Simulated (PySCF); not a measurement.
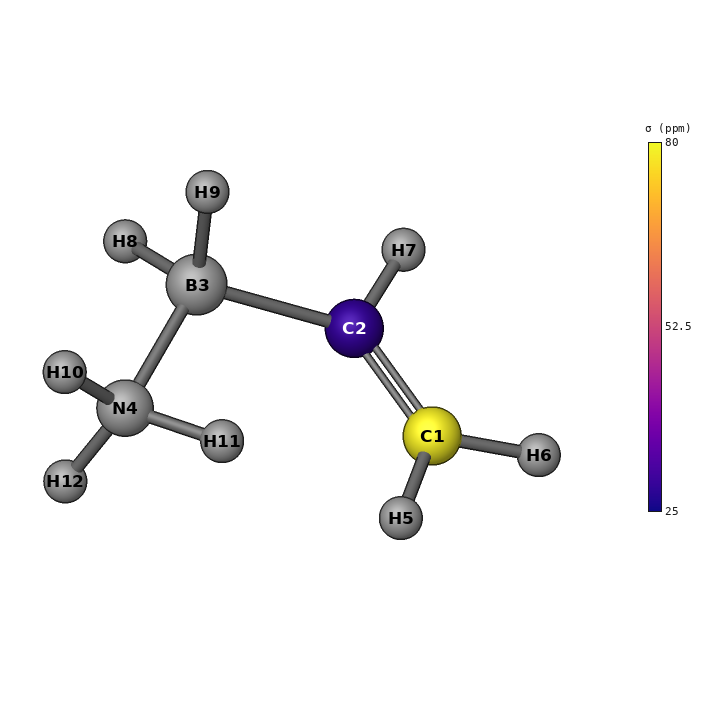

Atoms are coloured by their isotropic NMR shieldings (C only, the others grey). Geometry: a frame of a GFN2-xTB molecular-dynamics simulation, not a minimum. Method: GIAO PBE0/pcSseg-1 NMR shielding, non-relativistic, gas phase (PySCF 2.14.0).

List the isotropic NMR shieldings of the C atoms.

```json
{"atom": "C1", "σ (ppm)": "78.4"}
{"atom": "C2", "σ (ppm)": "29.0"}
```

Time and hardware: the PBE0/pcSseg-1 NMR shielding run behind this (12 atoms in its input) took 13 s of wall time on one thread (processor not recorded).
